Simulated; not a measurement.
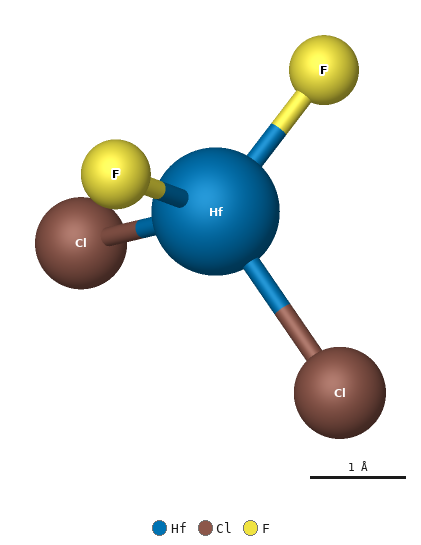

The structure as given in the input (ball-and-stick view, seen at a tilt). Sticks mark near contacts. Bond lengths as drawn: Cl–Hf 2.35 Å and F–Hf 1.91 Å.

Molecular dynamics, with input and output: HfCl2F2 (part 1 of 3)

- system: HfCl2F2
- method: RKS PBE/def2-SVP

It belongs to a series of runs on one base structure; here: dynamics from the start.

What the program printed:
```
Engine: dft, aarch64-unknown-linux-gnu
Functional definition: PBE
  parameter kappa = 0.804
  parameter beta = 0.06672455060314922
  exchange = pbe_x(kappa = kappa, mu = beta*pi^2/3)
  correlation = pbe_c(beta = beta)
1000 factors; their error is unknown
mean field evaluation 1: about -31763.9853 eV, gradient 5.0e1 eV
mean field evaluation 2: about -31705.0344 eV, gradient 2.0e2 eV
mean field evaluation 4: about -31768.1127 eV, gradient 6.1e0 eV
mean field evaluation 8: about -31768.1902 eV, gradient 1.6e-1 eV
mean field evaluation 16: about -31768.0989 eV, gradient 6.2e-5 eV
mean field -31768.09887460 eV, -1167.4561004506 hartree, gradient 6.2e-5 eV, S^2 0.000000; 0 other end points of the search recorded, 0 dependent functions left out
the calculation of the forces begins
reference -31768.09894509 eV, -1167.4561030412 hartree; 32, 32 occupied and 64, 64 virtual orbitals, 1000 factors
md step     0: t =     0.00 fs  T =   560.0 K  F+E_penalty+E_count = -31768.09887460 eV  E_kin = 0.361928 eV  (26 SCF iters)
these checks for a lower state are left out or cut short: starts, cluster_reference, orbital_swaps, neighbouring_geometries, increment
1000 factors; their error is unknown
mean field -31768.09765728 eV, -1167.4560557151 hartree, gradient 8.2e-6 eV, S^2 0.000000; 0 other end points of the search recorded, 0 dependent functions left out
the calculation of the forces begins
reference -31768.09772772 eV, -1167.4560583037 hartree; 32, 32 occupied and 64, 64 virtual orbitals, 1000 factors
md step     1: t =     1.00 fs  T =   559.5 K  F+E_penalty+E_count = -31768.09765728 eV  E_kin = 0.361577 eV  (31 SCF iters)
[... from here on the SCF iterations and repeated set-up lines of each step are left out, up to the last step ...]
md step     2: t =     2.00 fs  T =   590.5 K  F+E_penalty+E_count = -31768.09350499 eV  E_kin = 0.381639 eV  (31 SCF iters)
md step     3: t =     3.00 fs  T =   609.0 K  F+E_penalty+E_count = -31768.08603967 eV  E_kin = 0.393585 eV  (31 SCF iters)
md step     4: t =     4.00 fs  T =   570.3 K  F+E_penalty+E_count = -31768.07588238 eV  E_kin = 0.368574 eV  (31 SCF iters)
md step     5: t =     5.00 fs  T =   563.4 K  F+E_penalty+E_count = -31768.06365465 eV  E_kin = 0.364095 eV  (31 SCF iters)
md step     6: t =     6.00 fs  T =   564.5 K  F+E_penalty+E_count = -31768.04840388 eV  E_kin = 0.364825 eV  (31 SCF iters)
md step     7: t =     7.00 fs  T =   528.5 K  F+E_penalty+E_count = -31768.02968880 eV  E_kin = 0.341551 eV  (31 SCF iters)
md step     8: t =     8.00 fs  T =   555.2 K  F+E_penalty+E_count = -31768.00941129 eV  E_kin = 0.358825 eV  (31 SCF iters)
md step     9: t =     9.00 fs  T =   514.6 K  F+E_penalty+E_count = -31767.99028777 eV  E_kin = 0.332611 eV  (31 SCF iters)
md step    10: t =    10.00 fs  T =   500.4 K  F+E_penalty+E_count = -31767.97363629 eV  E_kin = 0.323435 eV  (31 SCF iters)
md step    11: t =    11.00 fs  T =   488.4 K  F+E_penalty+E_count = -31767.95937344 eV  E_kin = 0.315623 eV  (31 SCF iters)
md step    12: t =    12.00 fs  T =   440.9 K  F+E_penalty+E_count = -31767.94772685 eV  E_kin = 0.284957 eV  (31 SCF iters)
md step    13: t =    13.00 fs  T =   453.6 K  F+E_penalty+E_count = -31767.93931761 eV  E_kin = 0.293177 eV  (31 SCF iters)
md step    14: t =    14.00 fs  T =   437.0 K  F+E_penalty+E_count = -31767.93503883 eV  E_kin = 0.282405 eV  (31 SCF iters)
md step    15: t =    15.00 fs  T =   398.0 K  F+E_penalty+E_count = -31767.93301593 eV  E_kin = 0.257234 eV  (31 SCF iters)
md step    16: t =    16.00 fs  T =   400.2 K  F+E_penalty+E_count = -31767.93289400 eV  E_kin = 0.258668 eV  (48 SCF iters)
md step    17: t =    17.00 fs  T =   405.9 K  F+E_penalty+E_count = -31767.93539163 eV  E_kin = 0.262322 eV  (31 SCF iters)
md step    18: t =    18.00 fs  T =   411.0 K  F+E_penalty+E_count = -31767.94038538 eV  E_kin = 0.265601 eV  (31 SCF iters)
md step    19: t =    19.00 fs  T =   463.0 K  F+E_penalty+E_count = -31767.94697061 eV  E_kin = 0.299229 eV  (31 SCF iters)
md step    20: t =    20.00 fs  T =   494.8 K  F+E_penalty+E_count = -31767.95459648 eV  E_kin = 0.319821 eV  (31 SCF iters)
md step    21: t =    21.00 fs  T =   521.3 K  F+E_penalty+E_count = -31767.96260004 eV  E_kin = 0.336940 eV  (31 SCF iters)
md step    22: t =    22.00 fs  T =   560.8 K  F+E_penalty+E_count = -31767.96969667 eV  E_kin = 0.362428 eV  (31 SCF iters)
md step    23: t =    23.00 fs  T =   601.8 K  F+E_penalty+E_count = -31767.97523830 eV  E_kin = 0.388955 eV  (31 SCF iters)
md step    24: t =    24.00 fs  T =   593.1 K  F+E_penalty+E_count = -31767.97817662 eV  E_kin = 0.383330 eV  (31 SCF iters)
md step    25: t =    25.00 fs  T =   632.3 K  F+E_penalty+E_count = -31767.97805360 eV  E_kin = 0.408656 eV  (31 SCF iters)
md step    26: t =    26.00 fs  T =   640.8 K  F+E_penalty+E_count = -31767.97491072 eV  E_kin = 0.414118 eV  (31 SCF iters)
md step    27: t =    27.00 fs  T =   632.8 K  F+E_penalty+E_count = -31767.96892937 eV  E_kin = 0.408996 eV  (31 SCF iters)
md step    28: t =    28.00 fs  T =   649.4 K  F+E_penalty+E_count = -31767.95964286 eV  E_kin = 0.419727 eV  (30 SCF iters)
md step    29: t =    29.00 fs  T =   657.6 K  F+E_penalty+E_count = -31767.94672447 eV  E_kin = 0.424994 eV  (31 SCF iters)
md step    30: t =    30.00 fs  T =   648.7 K  F+E_penalty+E_count = -31767.93022880 eV  E_kin = 0.419287 eV  (31 SCF iters)
md step    31: t =    31.00 fs  T =   653.3 K  F+E_penalty+E_count = -31767.91235119 eV  E_kin = 0.422206 eV  (31 SCF iters)
md step    32: t =    32.00 fs  T =   611.2 K  F+E_penalty+E_count = -31767.89448904 eV  E_kin = 0.395022 eV  (31 SCF iters)
md step    33: t =    33.00 fs  T =   583.2 K  F+E_penalty+E_count = -31767.87704159 eV  E_kin = 0.376890 eV  (31 SCF iters)
md step    34: t =    34.00 fs  T =   566.6 K  F+E_penalty+E_count = -31767.86013912 eV  E_kin = 0.366225 eV  (31 SCF iters)
md step    35: t =    35.00 fs  T =   508.1 K  F+E_penalty+E_count = -31767.84362393 eV  E_kin = 0.328365 eV  (31 SCF iters)
md step    36: t =    36.00 fs  T =   477.1 K  F+E_penalty+E_count = -31767.82950429 eV  E_kin = 0.308342 eV  (31 SCF iters)
md step    37: t =    37.00 fs  T =   478.4 K  F+E_penalty+E_count = -31767.81792525 eV  E_kin = 0.309170 eV  (31 SCF iters)
md step    38: t =    38.00 fs  T =   477.7 K  F+E_penalty+E_count = -31767.80937659 eV  E_kin = 0.308749 eV  (31 SCF iters)
md step    39: t =    39.00 fs  T =   478.6 K  F+E_penalty+E_count = -31767.80407137 eV  E_kin = 0.309320 eV  (31 SCF iters)
md step    40: t =    40.00 fs  T =   537.7 K  F+E_penalty+E_count = -31767.80218254 eV  E_kin = 0.347504 eV  (31 SCF iters)
md step    41: t =    41.00 fs  T =   563.6 K  F+E_penalty+E_count = -31767.80439711 eV  E_kin = 0.364276 eV  (31 SCF iters)
md step    42: t =    42.00 fs  T =   629.3 K  F+E_penalty+E_count = -31767.81082900 eV  E_kin = 0.406745 eV  (31 SCF iters)
md step    43: t =    43.00 fs  T =   557.1 K  F+E_penalty+E_count = -31767.82083932 eV  E_kin = 0.360072 eV  (32 SCF iters)
md step    44: t =    44.00 fs  T =   515.7 K  F+E_penalty+E_count = -31767.83227138 eV  E_kin = 0.333268 eV  (33 SCF iters)
md step    45: t =    45.00 fs  T =   482.2 K  F+E_penalty+E_count = -31767.84386629 eV  E_kin = 0.311657 eV  (33 SCF iters)
md step    46: t =    46.00 fs  T =   535.4 K  F+E_penalty+E_count = -31767.85596305 eV  E_kin = 0.346003 eV  (34 SCF iters)
md step    47: t =    47.00 fs  T =   539.7 K  F+E_penalty+E_count = -31767.86747816 eV  E_kin = 0.348790 eV  (51 SCF iters)
md step    48: t =    48.00 fs  T =   529.2 K  F+E_penalty+E_count = -31767.87852397 eV  E_kin = 0.341999 eV  (33 SCF iters)
md step    49: t =    49.00 fs  T =   529.4 K  F+E_penalty+E_count = -31767.89058654 eV  E_kin = 0.342141 eV  (33 SCF iters)
md step    50: t =    50.00 fs  T =   534.0 K  F+E_penalty+E_count = -31767.90286007 eV  E_kin = 0.345098 eV  (32 SCF iters)
md step    51: t =    51.00 fs  T =   537.5 K  F+E_penalty+E_count = -31767.91416342 eV  E_kin = 0.347412 eV  (32 SCF iters)
md step    52: t =    52.00 fs  T =   608.5 K  F+E_penalty+E_count = -31767.92368219 eV  E_kin = 0.393264 eV  (31 SCF iters)
md step    53: t =    53.00 fs  T =   607.2 K  F+E_penalty+E_count = -31767.92973278 eV  E_kin = 0.392443 eV  (31 SCF iters)
md step    54: t =    54.00 fs  T =   611.4 K  F+E_penalty+E_count = -31767.93166966 eV  E_kin = 0.395155 eV  (31 SCF iters)
md step    55: t =    55.00 fs  T =   543.3 K  F+E_penalty+E_count = -31767.92981994 eV  E_kin = 0.351156 eV  (31 SCF iters)
md step    56: t =    56.00 fs  T =   515.1 K  F+E_penalty+E_count = -31767.92405027 eV  E_kin = 0.332899 eV  (31 SCF iters)
md step    57: t =    57.00 fs  T =   515.9 K  F+E_penalty+E_count = -31767.91451668 eV  E_kin = 0.333407 eV  (31 SCF iters)
md step    58: t =    58.00 fs  T =   532.1 K  F+E_penalty+E_count = -31767.90159938 eV  E_kin = 0.343895 eV  (31 SCF iters)
md step    59: t =    59.00 fs  T =   526.2 K  F+E_penalty+E_count = -31767.88588293 eV  E_kin = 0.340110 eV  (31 SCF iters)
md step    60: t =    60.00 fs  T =   523.4 K  F+E_penalty+E_count = -31767.86802909 eV  E_kin = 0.338274 eV  (31 SCF iters)
md step    61: t =    61.00 fs  T =   503.1 K  F+E_penalty+E_count = -31767.84894448 eV  E_kin = 0.325138 eV  (31 SCF iters)
md step    62: t =    62.00 fs  T =   513.4 K  F+E_penalty+E_count = -31767.83037396 eV  E_kin = 0.331824 eV  (31 SCF iters)
md step    63: t =    63.00 fs  T =   465.6 K  F+E_penalty+E_count = -31767.81448353 eV  E_kin = 0.300924 eV  (31 SCF iters)
md step    64: t =    64.00 fs  T =   450.5 K  F+E_penalty+E_count = -31767.80095591 eV  E_kin = 0.291182 eV  (31 SCF iters)
md step    65: t =    65.00 fs  T =   483.9 K  F+E_penalty+E_count = -31767.78865775 eV  E_kin = 0.312745 eV  (31 SCF iters)
md step    66: t =    66.00 fs  T =   413.2 K  F+E_penalty+E_count = -31767.77762074 eV  E_kin = 0.267083 eV  (31 SCF iters)
md step    67: t =    67.00 fs  T =   386.7 K  F+E_penalty+E_count = -31767.76761510 eV  E_kin = 0.249897 eV  (31 SCF iters)
md step    68: t =    68.00 fs  T =   422.9 K  F+E_penalty+E_count = -31767.76008723 eV  E_kin = 0.273343 eV  (31 SCF iters)
md step    69: t =    69.00 fs  T =   394.9 K  F+E_penalty+E_count = -31767.75659811 eV  E_kin = 0.255214 eV  (31 SCF iters)
md step    70: t =    70.00 fs  T =   443.4 K  F+E_penalty+E_count = -31767.75592817 eV  E_kin = 0.286594 eV  (31 SCF iters)
md step    71: t =    71.00 fs  T =   426.9 K  F+E_penalty+E_count = -31767.75685003 eV  E_kin = 0.275897 eV  (31 SCF iters)
md step    72: t =    72.00 fs  T =   457.4 K  F+E_penalty+E_count = -31767.76054238 eV  E_kin = 0.295597 eV  (31 SCF iters)
md step    73: t =    73.00 fs  T =   457.4 K  F+E_penalty+E_count = -31767.76788350 eV  E_kin = 0.295622 eV  (31 SCF iters)
md step    74: t =    74.00 fs  T =   443.6 K  F+E_penalty+E_count = -31767.77795207 eV  E_kin = 0.286719 eV  (31 SCF iters)
md step    75: t =    75.00 fs  T =   472.5 K  F+E_penalty+E_count = -31767.78931647 eV  E_kin = 0.305403 eV  (31 SCF iters)
md step    76: t =    76.00 fs  T =   521.7 K  F+E_penalty+E_count = -31767.80070556 eV  E_kin = 0.337161 eV  (32 SCF iters)
md step    77: t =    77.00 fs  T =   550.1 K  F+E_penalty+E_count = -31767.81217556 eV  E_kin = 0.355543 eV  (32 SCF iters)
md step    78: t =    78.00 fs  T =   544.1 K  F+E_penalty+E_count = -31767.82250356 eV  E_kin = 0.351623 eV  (32 SCF iters)
md step    79: t =    79.00 fs  T =   496.5 K  F+E_penalty+E_count = -31767.82966017 eV  E_kin = 0.320857 eV  (32 SCF iters)
md step    80: t =    80.00 fs  T =   495.5 K  F+E_penalty+E_count = -31767.83312441 eV  E_kin = 0.320230 eV  (51 SCF iters)
md step    81: t =    81.00 fs  T =   521.3 K  F+E_penalty+E_count = -31767.83333211 eV  E_kin = 0.336943 eV  (32 SCF iters)
md step    82: t =    82.00 fs  T =   506.6 K  F+E_penalty+E_count = -31767.83022979 eV  E_kin = 0.327429 eV  (32 SCF iters)
md step    83: t =    83.00 fs  T =   522.5 K  F+E_penalty+E_count = -31767.82410598 eV  E_kin = 0.337701 eV  (32 SCF iters)
md step    84: t =    84.00 fs  T =   532.5 K  F+E_penalty+E_count = -31767.81520186 eV  E_kin = 0.344185 eV  (32 SCF iters)
md step    85: t =    85.00 fs  T =   501.6 K  F+E_penalty+E_count = -31767.80456957 eV  E_kin = 0.324174 eV  (32 SCF iters)
md step    86: t =    86.00 fs  T =   514.2 K  F+E_penalty+E_count = -31767.79239610 eV  E_kin = 0.332310 eV  (32 SCF iters)
md step    87: t =    87.00 fs  T =   499.6 K  F+E_penalty+E_count = -31767.77982807 eV  E_kin = 0.322918 eV  (32 SCF iters)
md step    88: t =    88.00 fs  T =   469.9 K  F+E_penalty+E_count = -31767.76842064 eV  E_kin = 0.303719 eV  (33 SCF iters)
md step    89: t =    89.00 fs  T =   457.1 K  F+E_penalty+E_count = -31767.75818706 eV  E_kin = 0.295441 eV  (32 SCF iters)
md step    90: t =    90.00 fs  T =   463.7 K  F+E_penalty+E_count = -31767.74879156 eV  E_kin = 0.299690 eV  (33 SCF iters)
md step    91: t =    91.00 fs  T =   429.8 K  F+E_penalty+E_count = -31767.73910501 eV  E_kin = 0.277755 eV  (32 SCF iters)
md step    92: t =    92.00 fs  T =   463.9 K  F+E_penalty+E_count = -31767.72969709 eV  E_kin = 0.299814 eV  (32 SCF iters)
md step    93: t =    93.00 fs  T =   482.4 K  F+E_penalty+E_count = -31767.72257609 eV  E_kin = 0.311775 eV  (32 SCF iters)
md step    94: t =    94.00 fs  T =   473.4 K  F+E_penalty+E_count = -31767.71906794 eV  E_kin = 0.305977 eV  (33 SCF iters)
md step    95: t =    95.00 fs  T =   446.2 K  F+E_penalty+E_count = -31767.71924326 eV  E_kin = 0.288408 eV  (32 SCF iters)
md step    96: t =    96.00 fs  T =   422.1 K  F+E_penalty+E_count = -31767.72366957 eV  E_kin = 0.272788 eV  (32 SCF iters)
md step    97: t =    97.00 fs  T =   451.8 K  F+E_penalty+E_count = -31767.73207036 eV  E_kin = 0.291976 eV  (33 SCF iters)
md step    98: t =    98.00 fs  T =   451.8 K  F+E_penalty+E_count = -31767.74254543 eV  E_kin = 0.292007 eV  (33 SCF iters)
md step    99: t =    99.00 fs  T =   497.4 K  F+E_penalty+E_count = -31767.75560810 eV  E_kin = 0.321442 eV  (32 SCF iters)
md step   100: t =   100.00 fs  T =   483.3 K  F+E_penalty+E_count = -31767.77083514 eV  E_kin = 0.312354 eV  (32 SCF iters)
md step   101: t =   101.00 fs  T =   497.2 K  F+E_penalty+E_count = -31767.78699215 eV  E_kin = 0.321372 eV  (32 SCF iters)
md step   102: t =   102.00 fs  T =   493.4 K  F+E_penalty+E_count = -31767.80346581 eV  E_kin = 0.318902 eV  (32 SCF iters)
md step   103: t =   103.00 fs  T =   532.3 K  F+E_penalty+E_count = -31767.82020995 eV  E_kin = 0.344031 eV  (32 SCF iters)
md step   104: t =   104.00 fs  T =   524.8 K  F+E_penalty+E_count = -31767.83641304 eV  E_kin = 0.339203 eV  (32 SCF iters)
md step   105: t =   105.00 fs  T =   547.7 K  F+E_penalty+E_count = -31767.85101035 eV  E_kin = 0.353967 eV  (32 SCF iters)
md step   106: t =   106.00 fs  T =   569.0 K  F+E_penalty+E_count = -31767.86311881 eV  E_kin = 0.367752 eV  (32 SCF iters)
md step   107: t =   107.00 fs  T =   542.8 K  F+E_penalty+E_count = -31767.87178682 eV  E_kin = 0.350818 eV  (32 SCF iters)
md step   108: t =   108.00 fs  T =   553.0 K  F+E_penalty+E_count = -31767.87703687 eV  E_kin = 0.357406 eV  (32 SCF iters)
md step   109: t =   109.00 fs  T =   510.2 K  F+E_penalty+E_count = -31767.87892223 eV  E_kin = 0.329757 eV  (32 SCF iters)
md step   110: t =   110.00 fs  T =   530.8 K  F+E_penalty+E_count = -31767.87766731 eV  E_kin = 0.343062 eV  (31 SCF iters)
md step   111: t =   111.00 fs  T =   556.3 K  F+E_penalty+E_count = -31767.87306945 eV  E_kin = 0.359552 eV  (31 SCF iters)
md step   112: t =   112.00 fs  T =   551.1 K  F+E_penalty+E_count = -31767.86470570 eV  E_kin = 0.356155 eV  (49 SCF iters)
md step   113: t =   113.00 fs  T =   486.5 K  F+E_penalty+E_count = -31767.85382090 eV  E_kin = 0.314428 eV  (31 SCF iters)
md step   114: t =   114.00 fs  T =   498.2 K  F+E_penalty+E_count = -31767.84257559 eV  E_kin = 0.321994 eV  (31 SCF iters)
md step   115: t =   115.00 fs  T =   510.0 K  F+E_penalty+E_count = -31767.83156291 eV  E_kin = 0.329615 eV  (31 SCF iters)
md step   116: t =   116.00 fs  T =   495.4 K  F+E_penalty+E_count = -31767.82194302 eV  E_kin = 0.320167 eV  (31 SCF iters)
md step   117: t =   117.00 fs  T =   522.8 K  F+E_penalty+E_count = -31767.81496081 eV  E_kin = 0.337897 eV  (31 SCF iters)
md step   118: t =   118.00 fs  T =   497.2 K  F+E_penalty+E_count = -31767.81113266 eV  E_kin = 0.321320 eV  (31 SCF iters)
md step   119: t =   119.00 fs  T =   515.8 K  F+E_penalty+E_count = -31767.81193599 eV  E_kin = 0.333367 eV  (31 SCF iters)
md step   120: t =   120.00 fs  T =   550.0 K  F+E_penalty+E_count = -31767.81693014 eV  E_kin = 0.355437 eV  (31 SCF iters)
md step   121: t =   121.00 fs  T =   489.6 K  F+E_penalty+E_count = -31767.82502058 eV  E_kin = 0.316399 eV  (31 SCF iters)
md step   122: t =   122.00 fs  T =   563.5 K  F+E_penalty+E_count = -31767.83724305 eV  E_kin = 0.364212 eV  (31 SCF iters)
md step   123: t =   123.00 fs  T =   571.2 K  F+E_penalty+E_count = -31767.85262295 eV  E_kin = 0.369171 eV  (31 SCF iters)
md step   124: t =   124.00 fs  T =   581.1 K  F+E_penalty+E_count = -31767.86990945 eV  E_kin = 0.375566 eV  (31 SCF iters)
md step   125: t =   125.00 fs  T =   593.7 K  F+E_penalty+E_count = -31767.88852131 eV  E_kin = 0.383681 eV  (31 SCF iters)
md step   126: t =   126.00 fs  T =   628.7 K  F+E_penalty+E_count = -31767.90637841 eV  E_kin = 0.406344 eV  (31 SCF iters)
md step   127: t =   127.00 fs  T =   645.7 K  F+E_penalty+E_count = -31767.92416451 eV  E_kin = 0.417346 eV  (31 SCF iters)
md step   128: t =   128.00 fs  T =   627.3 K  F+E_penalty+E_count = -31767.94188372 eV  E_kin = 0.405440 eV  (31 SCF iters)
md step   129: t =   129.00 fs  T =   666.5 K  F+E_penalty+E_count = -31767.95805620 eV  E_kin = 0.430750 eV  (31 SCF iters)
md step   130: t =   130.00 fs  T =   726.6 K  F+E_penalty+E_count = -31767.97271402 eV  E_kin = 0.469589 eV  (31 SCF iters)
md step   131: t =   131.00 fs  T =   791.7 K  F+E_penalty+E_count = -31767.98525298 eV  E_kin = 0.511653 eV  (31 SCF iters)
md step   132: t =   132.00 fs  T =   845.6 K  F+E_penalty+E_count = -31767.99455492 eV  E_kin = 0.546543 eV  (31 SCF iters)
md step   133: t =   133.00 fs  T =   853.0 K  F+E_penalty+E_count = -31767.99988568 eV  E_kin = 0.551317 eV  (31 SCF iters)
md step   134: t =   134.00 fs  T =   805.6 K  F+E_penalty+E_count = -31768.00155089 eV  E_kin = 0.520658 eV  (31 SCF iters)
md step   135: t =   135.00 fs  T =   829.9 K  F+E_penalty+E_count = -31768.00027647 eV  E_kin = 0.536359 eV  (31 SCF iters)
md step   136: t =   136.00 fs  T =   794.0 K  F+E_penalty+E_count = -31767.99608616 eV  E_kin = 0.513136 eV  (31 SCF iters)
md step   137: t =   137.00 fs  T =   777.8 K  F+E_penalty+E_count = -31767.98946047 eV  E_kin = 0.502698 eV  (32 SCF iters)
md step   138: t =   138.00 fs  T =   668.1 K  F+E_penalty+E_count = -31767.98151678 eV  E_kin = 0.431788 eV  (31 SCF iters)
md step   139: t =   139.00 fs  T =   678.7 K  F+E_penalty+E_count = -31767.97295080 eV  E_kin = 0.438639 eV  (31 SCF iters)
md step   140: t =   140.00 fs  T =   708.4 K  F+E_penalty+E_count = -31767.96370537 eV  E_kin = 0.457830 eV  (31 SCF iters)
md step   141: t =   141.00 fs  T =   757.0 K  F+E_penalty+E_count = -31767.95518321 eV  E_kin = 0.489217 eV  (31 SCF iters)
md step   142: t =   142.00 fs  T =   738.1 K  F+E_penalty+E_count = -31767.94724626 eV  E_kin = 0.477004 eV  (31 SCF iters)
md step   143: t =   143.00 fs  T =   743.1 K  F+E_penalty+E_count = -31767.93939795 eV  E_kin = 0.480274 eV  (31 SCF iters)
md step   144: t =   144.00 fs  T =   782.6 K  F+E_penalty+E_count = -31767.93265803 eV  E_kin = 0.505793 eV  (52 SCF iters)
md step   145: t =   145.00 fs  T =   744.8 K  F+E_penalty+E_count = -31767.92795857 eV  E_kin = 0.481349 eV  (33 SCF iters)
md step   146: t =   146.00 fs  T =   804.6 K  F+E_penalty+E_count = -31767.92563863 eV  E_kin = 0.520041 eV  (31 SCF iters)
md step   147: t =   147.00 fs  T =   814.6 K  F+E_penalty+E_count = -31767.92471151 eV  E_kin = 0.526490 eV  (31 SCF iters)
md step   148: t =   148.00 fs  T =   844.5 K  F+E_penalty+E_count = -31767.92458244 eV  E_kin = 0.545811 eV  (31 SCF iters)
md step   149: t =   149.00 fs  T =   835.0 K  F+E_penalty+E_count = -31767.92518256 eV  E_kin = 0.539646 eV  (31 SCF iters)
these checks for a lower state are left out or cut short: starts, cluster_reference, orbital_swaps, neighbouring_geometries, increment
1000 factors; their error is unknown
mean field -31767.92695763 eV, -1167.4497826185 hartree, gradient 1.0e-5 eV, S^2 0.000000; 0 other end points of the search recorded, 0 dependent functions left out
the calculation of the forces begins
reference -31767.92702906 eV, -1167.4497852435 hartree; 32, 32 occupied and 64, 64 virtual orbitals, 1000 factors
1000 factors; their error is unknown
mean field evaluation 1216: about -31767.9270 eV, gradient 5.6e-3 eV
mean field -31767.92695763 eV, -1167.4497826185 hartree, gradient 1.0e-5 eV, S^2 0.000000; 1 other end points of the search recorded, 0 dependent functions left out
the calculation of the forces begins
reference -31767.92702906 eV, -1167.4497852435 hartree; 32, 32 occupied and 64, 64 virtual orbitals, 1000 factors
md step   150: t =   150.00 fs  T =   849.4 K  F+E_penalty+E_count = -31767.92695763 eV  E_kin = 0.548964 eV  (51 SCF iters)
```

Run time: the PBE/def2-SVP dynamics run behind this (5 atoms in its input) took 8.4 min of wall time on one thread of Arm Neoverse V2, with a peak memory of 0.18 GiB. Launch command: `dft run input.yaml --threads 1 --pin off --max-ram 2048MiB --backend cpu --events-out ev --progress --plain --runs-dir out`. The host was shared, so the time is rough. The program was a development build.
